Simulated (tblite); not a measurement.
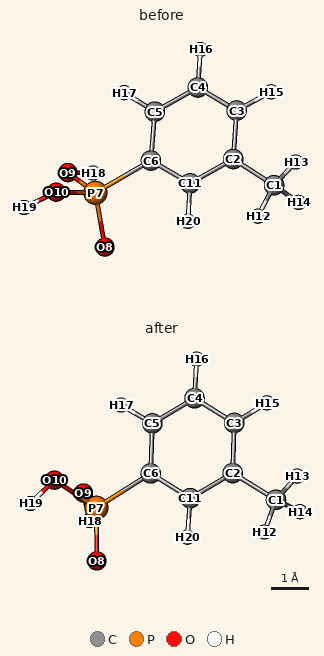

The structure of C₇H₉O₃P before (top) and after (bottom) a relaxation, at one scale.

Style: ball-and-stick. Shown at a tilt.

Computed with GFN2-xTB geometry optimisation, gas phase in tblite 0.8.0. 

> Summarise the run.

The largest move after the best rigid fit is that of H18, 0.95 Å. Largest moves by element: H 0.95 Å, O 0.87 Å, C 0.24 Å, P 0.08 Å. Some distances before and after: P7–O10 1.691 → 1.602 Å, P7–O9 1.693 → 1.615 Å, P7–O8 1.532 → 1.467 Å, O10–H19 1.007 → 0.958 Å. Among the angles between lasting bonds that change: C6–P7–O10 112.6° → 103.1°, O9–P7–O10 111.1° → 102.3°, O8–P7–O10 105.0° → 113.8°. Among other motions, torsion angles change about P7–O9 by about 50°, P7–O10 by about 50°, C6–P7 by about 30°. Over 123 geometry steps the energy falls by 1.010 eV.

Timing: the GFN2-xTB geometry optimisation behind this (20 atoms in its input) took 0.9 s on one thread of Arm Neoverse V2, with a peak memory of 0.18 GiB. The host was shared with other jobs.
